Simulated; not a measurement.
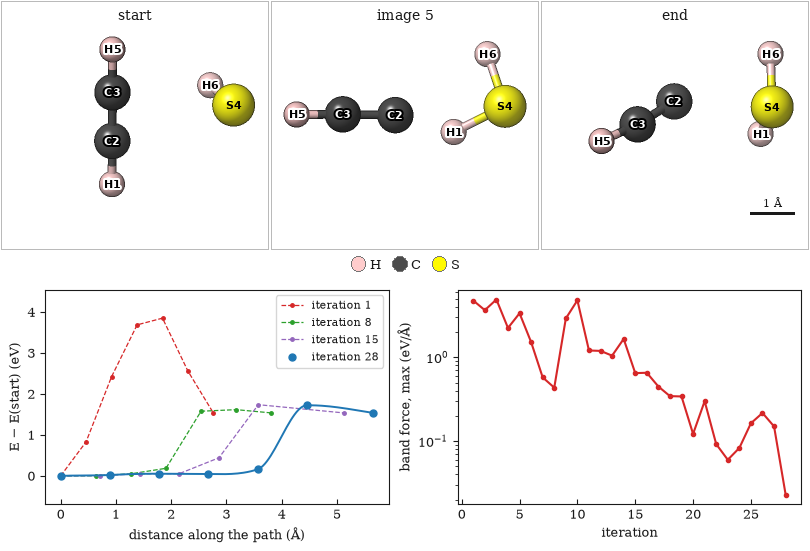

A search for the minimum-energy path of C2H3S (multiplicity 2), made up of C2H2 and HS by the nudged elastic band. Images are numbered from 0 (start) to 6 (end). The plot follows the band through its iterations. The picture is a ball-and-stick view, seen at a tilt.

Theory: UKS PBE0-D4/def2-SVP. Run with 5 movable images; climbing image.

Q: How did the profile develop, and is the result final?

A: The run is converged, with reservations. The band converged in 28 iterations. The largest component of the band force went from 4.8 to 0.023 eV/Å. The climbing image converged on the top of the path. The largest force component is 0.76 eV/Å at the start and 0.76 eV/Å at the end; unless such forces sit on atoms held in place, that end is no minimum, and the barrier measured from it can be far off. The first iteration put the highest image at 3.85 eV. Forward barrier 1.72 eV, backward barrier 0.19 eV, with image 5 at the top; the reaction energy is +1.54 eV.

Limits of the set-up: the start holds two separate molecules, 2.9 Å apart at their closest, whose relative position is a soft coordinate.

The run took about 9 core-minutes on a shared host.
